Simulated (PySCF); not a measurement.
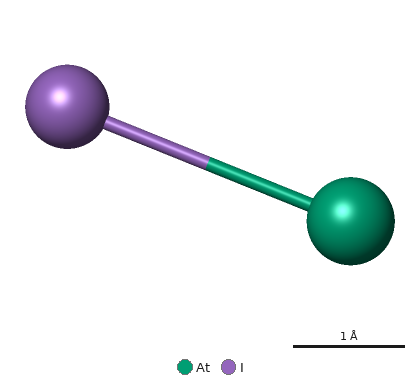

A diatomic species, drawn at its PBE0/cc-pVDZ(-PP) bond length. The species is neutral and a spin singlet. Program: PySCF 2.14.0; At cc-pVDZ-PP with ECP60, I cc-pVDZ-PP with ECP28; scalar-relativistic core potentials.

Give the equilibrium distance, the harmonic wavenumber and the dissociation energy to ground-configuration atoms with PBE0/cc-pVDZ(-PP).

The species is AtI.

| level | r_e (Å) | ω_e (cm⁻¹) | D_e (eV) |
| --- | --- | --- | --- |
| PBE0/cc-pVDZ(-PP) | 2.784 | 189 | 1.78 |
